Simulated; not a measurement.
# Bands of Hf₂CO₂ along high-symmetry lines

A single layer of Hf₂CO₂ with a hexagonal cell, 4.6 Å from its lowest to its highest nuclei; a = 3.261 Å in the plane. These bands were computed with PBE (a plane-wave cutoff of 420 eV and 6 × 6 × 1 k-points). Dots are the computed points. Zero is the top of the valence band.

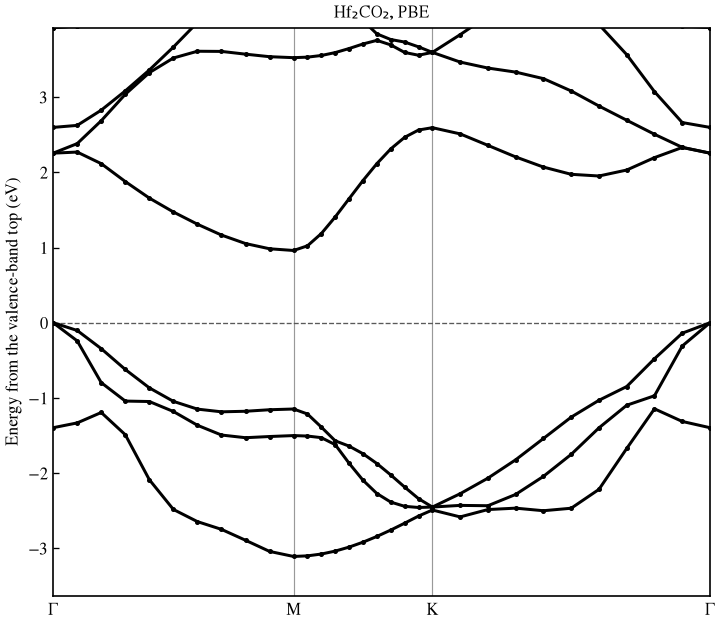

Along this path the valence-band top lies at Γ and the conduction-band bottom at M. The gap between them is 0.96 eV and indirect; the smallest vertical gap is 2.11 eV, at M. The top valence bands (3 of them) reach down to −3.1 eV. Gaps from PBE tend to fall short of measured ones, often by a third or more. Spin–orbit coupling is left out.

The run (SCF and bands, PBE, Hf2CO2, 5 atoms, k-mesh 6×6×1, cutoff 420 eV) took 7.6 s on 4 threads of Arm Neoverse V2, shared host.
